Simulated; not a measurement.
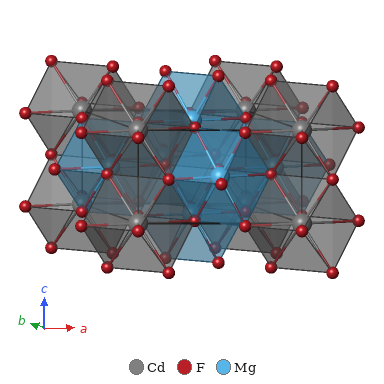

System: Mg₃CdF₈, space group Cmmm (No. 65) (cell built by us, not taken from a database). The picture shows the cell.

The given structure:
```
CELL_PARAMETERS angstrom
3.56219 -5.07997 0.00000
3.56219 5.07997 0.00000
0.00000 0.00000 3.56539
ATOMIC_POSITIONS crystal
Cd 0.00000 0.00000 0.00000
F 0.37948 0.62052 0.50000
F 0.13973 0.86027 0.50000
Mg 0.50000 0.00000 0.50000
F 0.86697 0.60845 0.00000
F 0.60845 0.86697 0.00000
Mg 0.00000 0.50000 0.50000
F 0.39155 0.13303 0.00000
F 0.13303 0.39155 0.00000
Mg 0.50000 0.50000 0.00000
F 0.86027 0.13973 0.50000
F 0.62052 0.37948 0.50000
```

Computed with an electronic-structure code: Born effective charges by linear response at the zone centre, in units of the proton charge, Cartesian axes of the given cell; DFT, r2SCAN, plane waves, PAW. Level: r2SCAN, no spin polarisation.

| setting | value |
| --- | --- |
| periodic directions | 3 |
| potentials | PAW |
| wave cutoff | 500 eV |
| k mesh | 4×4×6 |

What does the calculation give for the mean Born effective charge of each atom? The cases: Cd; F 1; F 2; Mg 1; F 3; F 4; Mg 2; F 5; F 6; Mg 3; F 7; F 8.

The largest in size is that of Cd, 2.32 e, and the charges add up to 0.00 e. F 2 and F 7 are equally anisotropic; for F 2: its diagonal components run from −1.21 to −1.02 e.

```tsv
atom	mean Born effective charge (e)	Born charge xx (e)	Born charge zz (e)
Cd	2.32	2.323	2.346
F 1	-1.09	-1.106	-1.068
F 2	-1.11	-1.016	-1.206
Mg 1	2.17	2.136	2.136
F 3	-1.10	-1.138	-1.048
F 4	-1.10	-1.138	-1.048
Mg 2	2.17	2.136	2.136
F 5	-1.10	-1.138	-1.048
F 6	-1.10	-1.138	-1.048
Mg 3	2.13	2.200	2.122
F 7	-1.11	-1.016	-1.206
F 8	-1.09	-1.106	-1.068
```

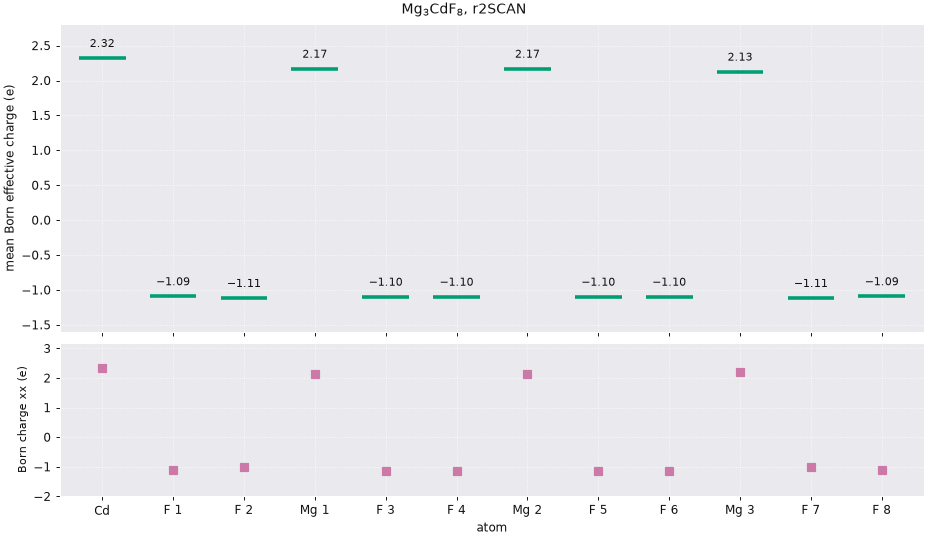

Caveats: empty bands loosely converged; reference bands not vouched for.

The run behind this (12 atoms in its input) took 37 s of wall time on one NVIDIA H100 GPU, with 2 threads of AMD EPYC 7R13 (Zen 3). The host was shared with other jobs. The program was a development build.
